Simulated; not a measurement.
# Al3GaN4: lattice vibrations and screening, part 2 of 4

The task, for Al3GaN4: relax the cell, tighten the relaxation for response calculations and get the zone-centre modes.

DFT PBEsol, scalar-relativistic, plane waves, PAW. Earlier steps stand in the parts before.

## 4. Relaxing cell and atoms

Contents of input.yaml:

```yaml
crystal:
  lattice:
    - [1.5651986396, 2.7110035678, 0.0]
    - [-0.0013199572, 0.0007620777, 5.0433527174]
    - [4.6918424103, -2.7088364786, -0.0016498803]
  atoms:
    - { symbol: Ga, position: [0.5, 0.0013205925, 0.8337874399] }
    - { symbol: Al, position: [0.0, 0.0001477124, 0.3326691133] }
    - { symbol: Al, position: [0.5, 0.499449086, 0.1683651294] }
    - { symbol: Al, position: [1.0, 0.4996733859, 0.6651533612] }
    - { symbol: "N", position: [0.5, 0.3891440846, 0.8336653286] }
    - { symbol: "N", position: [0.0, 0.3779121478, 0.3328547173] }
    - { symbol: "N", position: [0.5, 0.8771329604, 0.1737030006] }
    - { symbol: "N", position: [1.0, 0.8752200304, 0.6598019096] }
basis:
  ecutwfc: 420
kpoints:
  mp_grid: { grid: [8, 6, 4] }
hamiltonian:
  xc: pbesol
scf:
  occupations: { method: gaussian, width: 0.02 }
output:
  forces: true
  stress: true
  eigenvalues: true
  write_density: true
  write_potential: true
  elf: true
  volumetric_format: npy
relax:
  adjacent_minimum: "off"
  f_tol: 0.005
  max_steps: 80
  cell: { stress_tol: 0.05 }
```

Command:

```
dft run input.yaml --threads 2 --pin off --max-ram 5120MiB --backend cpu --events-out ev --progress --plain --runs-dir out
```

Log:

```text
Warning: RAYON_NUM_THREADS=2 ignored (pool sized by the plan → 2); use --threads N
Engine: dft, x86_64-unknown-linux-gnu
Pseudopotentials: kind: paw
Pseudopotential: Ga, paw, valence charge 13, recommended cutoff 420 eV (normal), Ga.paw
Pseudopotential: Al, paw, valence charge 3, recommended cutoff 420 eV (normal), Al.paw
Pseudopotential: N, paw, valence charge 5, recommended cutoff 420 eV (normal), N.paw
Functional definition: PBEsol
  exchange = pbesol_x
  correlation = pbesol_c
Crystal: 8 atoms, lattice volume = 85.533 Å³
Basis set: ecut = 420 eV, 1681 PW (Γ), exchange–correlation on 48×72×80 points (8 copies of the dense FFT grid, shifted against one another)
Bands: 29, of which v1, the nominal top of the filled ones, is band 21 counted from 1 (20 counted from 0)
Symmetry: 2 space group operations
Space group: Pm (ITA 6), of the structure as read, at distance tolerance 4.4e-5 Å
k-points: 70 of 192 (time reversal used)
Non-local potential: Ga, projectors of the file, l = 0: 2, l = 1: 2, l = 2: 3, l = 3: 1
Non-local potential: Al, projectors of the file, l = 0: 2, l = 1: 2, l = 2: 1
Non-local potential: N, projectors of the file, l = 0: 2, l = 1: 2, l = 2: 1
PAW form: soft (Blöchl's): semilocal exchange-correlation on the pseudo side does not see the compensation charge
PAW frozen core: Ga, regenerated for the run's functional, and the local potential with it (the file was generated under x = pbe(κ = 0.804, μ = 0.2195149727645171), c = pbe(β = 0.06672455060314922))
PAW frozen core: Al, regenerated for the run's functional, and the local potential with it (the file was generated under x = pbe(κ = 0.804, μ = 0.2195149727645171), c = pbe(β = 0.06672455060314922))
PAW frozen core: N, regenerated for the run's functional, and the local potential with it (the file was generated under x = pbe(κ = 0.804, μ = 0.2195149727645171), c = pbe(β = 0.06672455060314922))
PAW one-centre angular grid: Ga, 590 points (default); XC on 64 Gauss nodes
PAW one-centre angular grid: Al, 110 points (default); XC on 64 Gauss nodes
PAW one-centre angular grid: N, 110 points (default); XC on 64 Gauss nodes
Initial density: superposition of atomic densities (neutral atoms: chi_scale 0, normalization atom), corrected by the library's trained network
Initial wavefunctions: pseudopotential atomic-orbital guess
Functional: x = pbesol(κ = 0.804, μ = 0.12345679012345678), c = pbesol(β = 0.046)
SCF iter   1: F=—  HF=-6840.719878 eV  |F-HF|=—  |Δ(HF+E_count)|=         —  Δρ=1.11e-2  dr2=1.10e-1  ethr=1.77e-3  ⟨swp⟩=6.8  Hψ=9969  notcnv=0  defer=2
preconditioner: auto → Resta (q_TF=auto, 2.423 Å⁻¹)  ε∞=4.2  [insulator: Δε(μ)=3.389 eV  Ē_g=14.586 eV  σ=0.020 eV  W_gap=1.00  n_scr=20 (ndim 8)  ℏωp=26.0 eV  f_vac=0.000  D(μ)=0.00/eV (n_scr^D=0)  ε∞_Penn≈4.2]
SCF iter   2: F=—  HF=-6840.688354 eV  |F-HF|=—  |Δ(HF+E_count)|=   3.15e-2  Δρ=1.75e-3  dr2=2.79e-3  ethr=2.62e-4  ⟨swp⟩=2.4  Hψ=3800  notcnv=0  defer=231
SCF iter   3: F=—  HF=-6840.687919 eV  |F-HF|=—  |Δ(HF+E_count)|=   4.35e-4  Δρ=9.18e-4  dr2=7.63e-4  ethr=6.65e-6  ⟨swp⟩=1.7  Hψ=2428  notcnv=0  defer=231
SCF iter   4: F=—  HF=-6840.687784 eV  |F-HF|=—  |Δ(HF+E_count)|=   1.35e-4  Δρ=2.09e-4  dr2=3.57e-5  ethr=1.82e-6  ⟨swp⟩=2.7  Hψ=3284  notcnv=0  defer=231
SCF iter   5: F=—  HF=-6840.687600 eV  |F-HF|=—  |Δ(HF+E_count)|=   1.84e-4  Δρ=9.67e-5  dr2=7.19e-6  ethr=8.49e-8  ⟨swp⟩=2.0  Hψ=3259  notcnv=0  defer=231
SCF iter   6: F=—  HF=-6840.687600 eV  |F-HF|=—  |Δ(HF+E_count)|=   9.24e-8  Δρ=2.84e-5  dr2=8.60e-7  ethr=1.71e-8  ⟨swp⟩=2.1  Hψ=3142  notcnv=0  defer=231
SCF iter   7: F=-6840.687599 eV  HF=-6840.687599 eV  |F-HF|=3.05e-8  |Δ(HF+E_count)|=   1.46e-7  Δρ=8.72e-6  dr2=7.05e-8  ethr=2.38e-10  ⟨swp⟩=11.1  Hψ=14151  notcnv=0
SCF 1 converged in 7 iterations: F = -6840.687599 eV  dr2 = 7.05e-8
relax step   1: F+E_penalty+E_count = -6840.68759936 eV  Δ(F+E_penalty+E_count) = +0.000e0 eV  max|allowed force component| = 2.539e-2 eV/Å  Δτ_max = 0.0000 Å  P = +0.018 GPa  Ω = 85.533 Å³  (7 SCF iters, dr2 threshold 1.00e-7 eV, accepted)
Crystal: 8 atoms, lattice volume = 85.536 Å³
Initial density: handed on by an earlier stage of this run
Initial wavefunctions: those handed on with the density
iter 1 solved again at ethr=5.90e-9 eV; its pass at ethr=3.10e-3 eV (dr2=2.48e-6 eV) is discarded
SCF iter   1: F=—  HF=-6840.687769 eV  |F-HF|=—  |Δ(HF+E_count)|=         —  Δρ=8.13e-5  dr2=2.58e-6  ethr=5.90e-9  ⟨swp⟩=2.6  Hψ=9004  notcnv=0
preconditioner: auto → Resta (q_TF=auto, 2.423 Å⁻¹)  ε∞=4.2  [insulator: Δε(μ)=3.479 eV  Ē_g=14.622 eV  σ=0.020 eV  W_gap=1.00  n_scr=20 (ndim 8)  ℏωp=26.0 eV  f_vac=0.000  D(μ)=0.00/eV (n_scr^D=0)  ε∞_Penn≈4.2]
SCF iter   2: F=—  HF=-6840.687611 eV  |F-HF|=—  |Δ(HF+E_count)|=   1.58e-4  Δρ=3.81e-5  dr2=5.36e-7  ethr=5.90e-9  ⟨swp⟩=2.6  Hψ=3375  notcnv=0
SCF iter   3: F=-6840.687611 eV  HF=-6840.687611 eV  |F-HF|=2.30e-8  |Δ(HF+E_count)|=   1.20e-7  Δρ=6.99e-6  dr2=3.84e-8  ethr=9.59e-11  ⟨swp⟩=5.6  Hψ=11690  notcnv=0
SCF 2 converged in 3 iterations: F = -6840.687611 eV  dr2 = 3.84e-8
relax step   2: F+E_penalty+E_count = -6840.68761108 eV  Δ(F+E_penalty+E_count) = -1.172e-5 eV  max|allowed force component| = 1.692e-2 eV/Å  Δτ_max = 0.0005 Å  P = +0.008 GPa  Ω = 85.536 Å³  energy of the carried Pulay correction = -1.252e-5 eV  (3 SCF iters, dr2 threshold 4.03e-8 eV, accepted)
Crystal: 8 atoms, lattice volume = 85.537 Å³
iter 1 solved again at ethr=2.44e-8 eV; its pass at ethr=3.10e-3 eV (dr2=1.03e-5 eV) is discarded
SCF iter   1: F=—  HF=-6840.687793 eV  |F-HF|=—  |Δ(HF+E_count)|=         —  Δρ=1.40e-4  dr2=1.10e-5  ethr=2.44e-8  ⟨swp⟩=2.0  Hψ=8943  notcnv=0
preconditioner: auto → Resta (q_TF=auto, 2.423 Å⁻¹)  ε∞=4.2  [insulator: Δε(μ)=3.477 eV  Ē_g=14.622 eV  σ=0.020 eV  W_gap=1.00  n_scr=20 (ndim 8)  ℏωp=26.0 eV  f_vac=0.000  D(μ)=0.00/eV (n_scr^D=0)  ε∞_Penn≈4.2]
SCF iter   2: F=—  HF=-6840.687634 eV  |F-HF|=—  |Δ(HF+E_count)|=   1.59e-4  Δρ=6.67e-5  dr2=2.53e-6  ethr=2.44e-8  ⟨swp⟩=2.4  Hψ=3489  notcnv=0
SCF iter   3: F=—  HF=-6840.687633 eV  |F-HF|=—  |Δ(HF+E_count)|=   6.92e-7  Δρ=1.55e-5  dr2=1.91e-7  ethr=6.01e-9  ⟨swp⟩=2.0  Hψ=3440  notcnv=0
SCF iter   4: F=-6840.687633 eV  HF=-6840.687633 eV  |F-HF|=5.48e-9  |Δ(HF+E_count)|=   3.14e-8  Δρ=5.55e-6  dr2=1.89e-8  ethr=4.51e-11  ⟨swp⟩=5.0  Hψ=11421  notcnv=0
SCF 3 converged in 4 iterations: F = -6840.687633 eV  dr2 = 1.89e-8
relax step   3: F+E_penalty+E_count = -6840.68763302 eV  Δ(F+E_penalty+E_count) = -2.194e-5 eV  max|allowed force component| = 2.070e-3 eV/Å  Δτ_max = 0.0008 Å  P = +0.006 GPa  Ω = 85.537 Å³  energy of the carried Pulay correction = -1.407e-5 eV  (4 SCF iters, dr2 threshold 1.89e-8 eV, accepted)
Initial wavefunctions: pseudopotential atomic-orbital guess (no wavefunctions were taken with the density)
iter 1 solved again at ethr=3.72e-8 eV; its pass at ethr=3.10e-3 eV (dr2=1.56e-5 eV) is discarded
SCF iter   1: F=—  HF=-6840.687795 eV  |F-HF|=—  |Δ(HF+E_count)|=         —  Δρ=8.32e-6  dr2=3.58e-8  ethr=3.72e-8  ⟨swp⟩=3.0  Hψ=15960  notcnv=0
SCF iter   2: F=—  HF=-6840.687637 eV  |F-HF|=—  |Δ(HF+E_count)|=   1.58e-4  Δρ=3.61e-6  dr2=1.01e-8  ethr=8.52e-11  ⟨swp⟩=2.3  Hψ=3558  notcnv=0
SCF iter   3: F=—  HF=-6840.687637 eV  |F-HF|=—  |Δ(HF+E_count)|=   1.22e-9  Δρ=1.77e-6  dr2=2.28e-9  ethr=2.41e-11  ⟨swp⟩=2.6  Hψ=3083  notcnv=0
SCF iter   4: F=—  HF=-6840.687637 eV  |F-HF|=—  |Δ(HF+E_count)|=  1.28e-10  Δρ=5.43e-7  dr2=2.63e-10  ethr=5.43e-12  ⟨swp⟩=2.2  Hψ=3491  notcnv=0
SCF iter   5: F=-6840.687637 eV  HF=-6840.687637 eV  |F-HF|=1.00e-11  |Δ(HF+E_count)|=  2.73e-11  Δρ=2.58e-7  dr2=3.46e-11  ethr=1.00e-12  ⟨swp⟩=5.5  Hψ=8321  notcnv=0
SCF 4 converged in 5 iterations: F = -6840.687637 eV  dr2 = 3.46e-11
relax step   4: F+E_penalty+E_count = -6840.68763720 eV  Δ(F+E_penalty+E_count) = -4.183e-6 eV  max|allowed force component| = 2.065e-3 eV/Å  Δτ_max = 0.0000 Å  P = +0.006 GPa  Ω = 85.537 Å³  stress off target by 2.13e-2 GPa  SCF on the basis re-selected at this cell (its energy is not comparable with the rows above)  (5 SCF iters)
basis re-selected at this cell: Δ(F+E_penalty+E_count) = -4.183e-6 eV, ΔP = +0.000 GPa vs the last step (what re-selecting the basis moved, of the pressure what is left beyond the Pulay correction that the steps carried, after the strain that the cell walked since its last selection, with what the two solves' SCF thresholds leave and, on support functions, any second-order correction that the steps lacked; it is no measure of the basis error at this ecutwfc). This SCF's stress stands 2.13e-2 GPa from its target on what of the cell is left free (relax.cell.stress_tol is 5.00e-2 GPa) and its largest allowed force component is 2.06e-3 eV/Å (relax.f_tol is 5.00e-3 eV/Å): within both
SCF converged after 5 iterations
Free energy (F): -6840.687637 eV
Harris-Foulkes:  -6840.687637 eV  (|F-HF|=1.00e-11)
Internal energy: -6840.687637 eV  (E = F + TS)
E sigma→0 (E₀):  -6840.687637 eV
Fermi energy:    9.409141 eV
--- Per-component energies (eV) ---
  E_band       = 22.485872
  E_kinetic    = 722.847464
  E_local      = -3167.716020  (includes V_loc(G=0)·N_el)
  E_nonlocal   = 642.548959
  E_hartree    = 1394.121657
  E_xc         = -429.727275
  E_vxc        = -456.228760  (∫ρ·V_xc dr)
  E_paw        = -3809.313818  (= ΣΔE_a)
  E_vpaw       = -507.209415  (= ΣTr[D̂ρ^β])
  E_aug_tail   = 0.000299  (compensation charges beyond the density's cutoff)
  E_ewald      = -2194.481693
  E_core_change = 1.032790  (= ΣΔE_core)
  E_smearing   = -0.000000  (= −TS)
  E_closure    = -0.000000  (closes the sum)
  Σ components = -6840.687637   (vs F -6840.687637, Δ=0.00e0)
--- Forces (eV/Å), atoms counted from 1 ---
  atom   1  Ga    -0.00163807     0.00094574     0.00038288
  atom   2  Al     0.00079930    -0.00046147    -0.00045437
  atom   3  Al    -0.00037496     0.00021649     0.00101974
  atom   4  Al     0.00118610    -0.00068479     0.00088866
  atom   5  N     -0.00071481     0.00041269    -0.00206316
  atom   6  N     -0.00074077     0.00042769     0.00127167
  atom   7  N      0.00113103    -0.00065300     0.00003663
  atom   8  N      0.00035334    -0.00020400    -0.00106773
  max |Σ_I F_I| component: 1.43e-5 eV/Å
--- Stress (GPa, compression-positive) ---
        0.017321      -0.006941       0.000598
       -0.006941       0.009306      -0.000345
        0.000589      -0.000340      -0.007327
  P = ⅓ Tr σ = 0.0064 GPa (0.064 kbar)
--- Band table (eV; the first three rows and the last of 70) ---
  k-point 0: bands = ["-7.6583", "-6.3160", "-6.2665", "-5.3188", "-5.2150", "-5.1261", "-5.0431", "-4.3708", "-4.0367", "1.3330", "1.9942", "3.2825", "4.1195", "5.4420", "5.7707", "6.7513", "6.7860", "6.9287", "7.5828", "7.6595", "7.6704", "11.1479", "13.0975", "13.5335", "13.6372", "15.2422", "17.5183", "17.8883", "18.1434"]
  k-point 1: bands = ["-7.4757", "-6.4978", "-6.2024", "-5.5140", "-5.2153", "-5.1282", "-5.0432", "-4.4332", "-3.9977", "1.5874", "2.5327", "3.3406", "3.8603", "5.5990", "5.8854", "6.4091", "6.5244", "6.6968", "6.9991", "7.5695", "7.5854", "12.0224", "13.4317", "13.9097", "14.3073", "15.2238", "17.0353", "17.3731", "17.7847"]
  k-point 2: bands = ["-7.0774", "-6.8975", "-6.1679", "-5.6669", "-5.2155", "-5.1327", "-5.0433", "-4.4135", "-4.0466", "2.1425", "2.4519", "3.8910", "4.2274", "4.9596", "5.3792", "5.9511", "6.0990", "7.1011", "7.1218", "7.2685", "7.4636", "13.1481", "13.4230", "14.6047", "15.0102", "15.4340", "15.7688", "16.7928", "17.5625"]
  k-point 69: bands = ["-6.4613", "-5.9999", "-5.8137", "-5.2233", "-5.1217", "-5.0786", "-4.5615", "-4.3957", "-3.8596", "1.2130", "1.9448", "2.0008", "2.1544", "6.0420", "6.0473", "6.0696", "6.0757", "6.1505", "6.2380", "6.2594", "6.4807", "12.3310", "12.7452", "12.7900", "12.8216", "15.4320", "16.5732", "16.6143", "17.1126"]
--- Relaxed structure (3 steps of the walk, 3 accepted, 1 SCFs on fresh bases) ---
  F+E_penalty+E_count = -6840.68763720 eV   max|allowed force component| = 2.065e-3 eV/Å   (the final SCF, on the basis selected at the relaxed cell)
  cell:  # Å, volume = 85.5369 Å³
    - [1.5651470919818553, 2.710914284659813, -1.4850707266855823e-11]
    - [-0.0013572223667122254, 0.0007835927263930685, 5.043674039696153]
    - [4.69193537067743, -2.708890149252411, -0.0016961767875593307]
  atoms:
    - { symbol: Ga, position: [0.5, 0.0010663870634068549, 0.8338022518285341] }
    - { symbol: Al, position: [1.011501007252912e-16, 0.00016762098956509046, 0.3326351328395317] }
    - { symbol: Al, position: [0.49999999999999994, 0.4993398846353083, 0.1683382127014143] }
    - { symbol: Al, position: [1.0, 0.49953450261511506, 0.6651790222314029] }
    - { symbol: N, position: [0.4999999999999999, 0.38930906856955266, 0.8336871976933188] }
    - { symbol: N, position: [-3.646056942592748e-17, 0.3779768528651909, 0.3328545260118586] }
    - { symbol: N, position: [0.49999999999999994, 0.8772450761508862, 0.17369627171676855] }
    - { symbol: N, position: [1.0000000000000002, 0.8753606071109744, 0.6598073848771713] }
```

Run time: 66 s. Hardware: 2 threads of Intel Xeon at 2.50GHz (Skylake/Cascade Lake), shared host; peak memory 0.47 GiB.

The steps of the relaxation:

```
step  energy from step 1 (eV/cell)  largest force component (eV/Å)  pressure (GPa)  volume (Å³)
   1                        0.0000                          0.0254            0.02        85.53
   2                        0.0000                          0.0169            0.01        85.54
   3                        0.0000                          0.0021            0.01        85.54
   4                        0.0000                          0.0021            0.01        85.54
```

Step 1 is the start. Step 4 repeats the geometry before it on a plane-wave basis chosen anew for that cell, so its energy need not be comparable with the rows above.

|  | before | after | change |
| --- | --- | --- | --- |
| a (Å) | 3.130 | 3.130 | 0.0 % |
| b (Å) | 5.043 | 5.044 | 0.0 % |
| c (Å) | 5.418 | 5.418 | 0.0 % |
| volume (Å³/atom) | 10.69 | 10.69 | 0.0 % |
| shortest distance (Å) | 1.881 | 1.881 | 0.0 % |
| space group (0.01 Å) | Pm | Pm | same |

Forces and stress were held to the start's 2 operations: a distortion of lower symmetry was not tested.

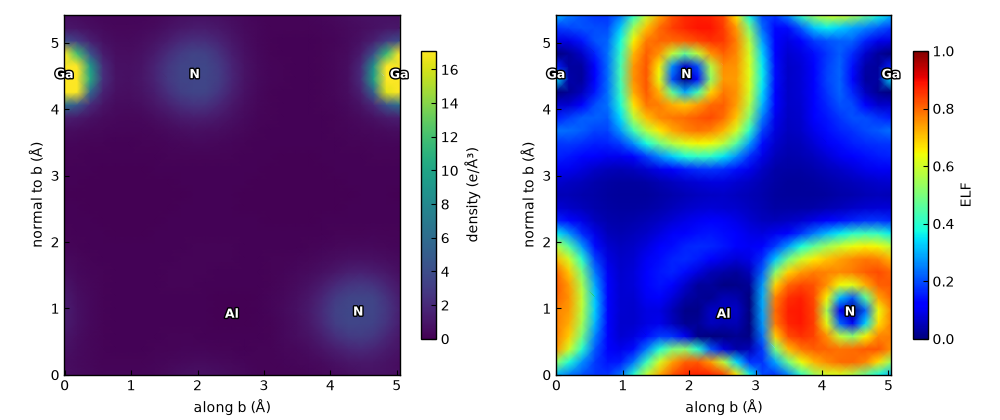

Density (left) and ELF (right) in a lattice plane of the grid's cell (edges 5.04 and 5.42 Å, at 0.500 of the third edge), which holds Ga and Al and N. Only atoms in the plane are labelled; the density scale stops at 17.10 e/Å³. Both are smooth fields of the valence electrons: close to the nuclei they are not physical.

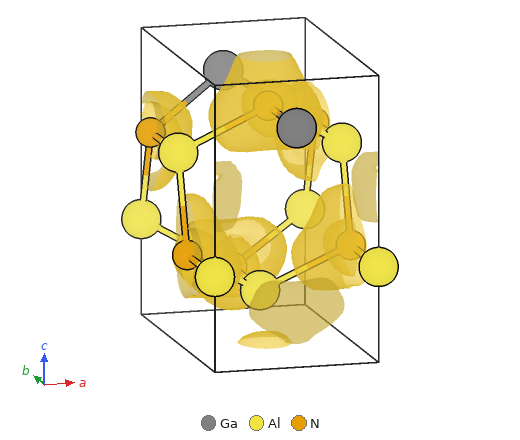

Surface of ELF = 0.77, drawn in one cell.

Maxima of ELF outside the ion cores: 0.90 on the N–Al line, 0.7 Å from N; 0.83 in the shell around N, 0.7 Å from N.

[end of part 2 of 4]
